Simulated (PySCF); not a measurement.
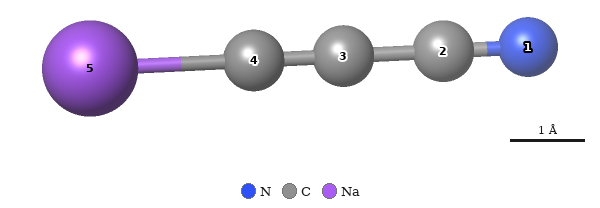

The input geometry (ball-and-stick view, seen at a tilt; atoms are numbered from 1 in the order of the input). Sticks mark near contacts.

# C3NNa: calculation

The run: calculation of C3NNa. Method and program: HF/def2-TZVPP electric field gradients, non-relativistic, gas phase (PySCF 2.14.0).

The geometry comes from this level: PBE0-D3(BJ)/def2-TZVP. Figures and captions count atoms from 1; the log counts them from 0 in places.

Input file
```
{"job": {"kind": "efgt", "xc": "HF", "basis": "def2-TZVPP"}, "charge": 0, "multiplicity": 1}
N     -0.000000     0.000000    -2.684882
C      0.000000     0.000000    -1.526536
C      0.000000     0.000000    -0.159838
C      0.000000    -0.000000     1.067498
Na    -0.000000    -0.000000     3.303748
```

The first line tells a small driver script what to run in PySCF; the rest is the geometry in Å.

Log
```
final grid: 74360 points
cycle   1  E = -329.8286000729  dE =  6.847e-01  |g| = 4.864e-01  |ddm| = 2.390e+00
cycle   2  E = -329.8668310657  dE = -3.823e-02  |g| = 4.048e-01  |ddm| = 1.324e+00
cycle   3  E = -329.9007367511  dE = -3.391e-02  |g| = 7.252e-02  |ddm| = 6.432e-01
cycle   4  E = -329.9028431880  dE = -2.106e-03  |g| = 2.029e-02  |ddm| = 2.897e-01
cycle   5  E = -329.9029693957  dE = -1.262e-04  |g| = 4.491e-03  |ddm| = 9.005e-02
cycle   6  E = -329.9029774971  dE = -8.101e-06  |g| = 1.524e-03  |ddm| = 3.394e-02
cycle   7  E = -329.9029781977  dE = -7.006e-07  |g| = 5.374e-04  |ddm| = 8.178e-03
cycle   8  E = -329.9029782663  dE = -6.862e-08  |g| = 1.408e-04  |ddm| = 1.868e-03
cycle   9  E = -329.9029782731  dE = -6.795e-09  |g| = 2.977e-05  |ddm| = 2.746e-04
cycle  10  E = -329.9029782735  dE = -3.537e-10  |g| = 5.089e-06  |ddm| = 6.939e-05
converged SCF energy = -329.9029782735

Field-gradient tensors (au): xx yy zz xy xz yz
  0 N     0.50807    0.50807   -1.01613   -0.00000   -0.00000    0.00000
  1 C     0.23955    0.23955   -0.47910    0.00000   -0.00000   -0.00000
  2 C     0.11593    0.11593   -0.23186    0.00000   -0.00000    0.00000
  3 C     0.38383    0.38383   -0.76765   -0.00000   -0.00000    0.00000
  4 Na    0.15197    0.15197   -0.30394    0.00000    0.00000   -0.00000
```

Summary

| quantity | value |
| --- | --- |
| outcome | converged |
| total energy | −329.902978 hartree |
| hardware | 4 threads of Arm Neoverse V2, 128 GiB of memory available, shared host |
| wall time | 1 s (CPU time 1.3 s) |
| peak memory | 0.78 GiB |
